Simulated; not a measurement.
**H2N: vertical spin-state energies, by script**

Which spin state of H2N lies lowest at this geometry? A script is to give vertical spin-state energies; the system is H2N.

All numbers are computed with an electronic-structure code through its Python package. Level of theory: r2SCAN0/pcseg-2.

### 1 Starting point

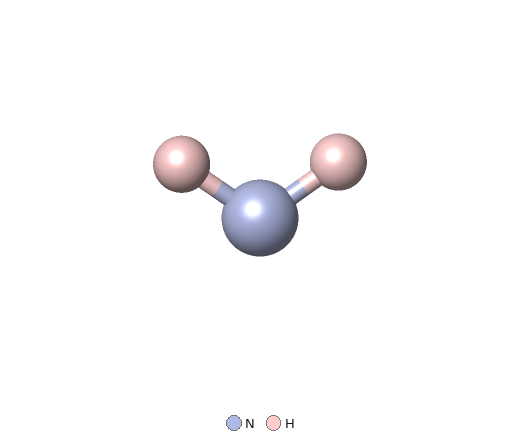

The structure that the script starts from, seen from a chosen angle (nitrogen light blue, hydrogen pink).

The script holds or builds the structure itself.

### 2 The code

File h2n.py:

```python
# -*- coding: utf-8 -*-
"""Vertical spin-state energies of H2N."""

import dft as az

geometry_ang = [
    ("N", (0.30718, -0.18221, 0.15144)),
    ("H", (0.15558, 0.82026, 0.17479)),
    ("H", (-0.46276, -0.63804, -0.32622)),
]
molecule = az.Crystal.molecule()
for symbol, xyz in geometry_ang:
    molecule = molecule.atom(symbol, xyz)

base = molecule.calculation().basis(gaussian="pcseg-2").functional("r2scan0")
found = {}
for unpaired in [1, 3]:
    report = base.spin("collinear", total=unpaired).run(threads=1, backend="cpu").report
    s = unpaired / 2
    found[unpaired] = report["free_energy_ev"]
    print(f"2S+1 = {unpaired + 1}: E = {found[unpaired]:.5f} eV, <S^2> = {abs(report['mean_field']['state']['spin_squared']):.3f} (pure state {s * (s + 1):.2f})")
lowest = min(found, key=found.get)
for unpaired, e in found.items():
    print(f"multiplicity {unpaired + 1}: {96.485332 * (e - found[lowest]):.1f} kJ/mol above the lowest")
```

### 3 The input behind the calls

The engine receives this input (first run):

```yaml
crystal:
  periodic: [false, false, false]
  atoms:
    - { symbol: "N", position_ang: [0.30718, -0.18221, 0.15144] }
    - { symbol: H, position_ang: [0.15558, 0.82026, 0.17479] }
    - { symbol: H, position_ang: [-0.46276, -0.63804, -0.32622] }
basis:
  gaussian:
    orbitals: pcseg-2
hamiltonian:
  xc: r2scan0
magnetization:
  spin_polarized: true
  initial_magnetization: 1.0
```

### 4 The run

Command:

```sh
$ python h2n.py
```

Log:

```text
2S+1 = 2: E = -1520.13977 eV, <S^2> = 0.755 (pure state 0.75)
2S+1 = 4: E = -1513.07721 eV, <S^2> = 3.755 (pure state 3.75)
multiplicity 2: 0.0 kJ/mol above the lowest
multiplicity 4: 681.4 kJ/mol above the lowest
```

It took 2.8 s on 1 thread of Arm Neoverse V1, shared host; peak memory 0.15 GiB.

### 5 Inputs of later runs

The engine's inputs for the other runs:

Run 2, against run 1:

```diff
@@ -14 +14 @@
-  initial_magnetization: 1.0
+  initial_magnetization: 3.0
```

Lines on the test bed's own set-up are left out of the output.

A comment line of the script is reworded here; the code is as run.

### 6 The engine's runs

From the records of these 2 runs:

```
run  2S+1  energy from run 1 (eV)  <S²>  SCF cycles  CPU time (s)
  1     2                  0.0000  0.76          15           1.2
  2     4                  7.0626  3.76          14           1.1
```

### 7 Results

| quantity | value |
| --- | --- |
| runs compared | 2 |
| lowest | run 1 (2S+1 = 2) |
| next above it by | 7.063 eV |

In words: In order: multiplicity 2 (+0.00 eV) and multiplicity 4 (+7.06 eV), all at the one geometry. The geometry is a force-field or estimated start, not a minimum of this method, and the basis set is short of its limit. All parts are taken at fixed geometry, without zero-point energy. The species is open-shell (spin multiplicity 2).
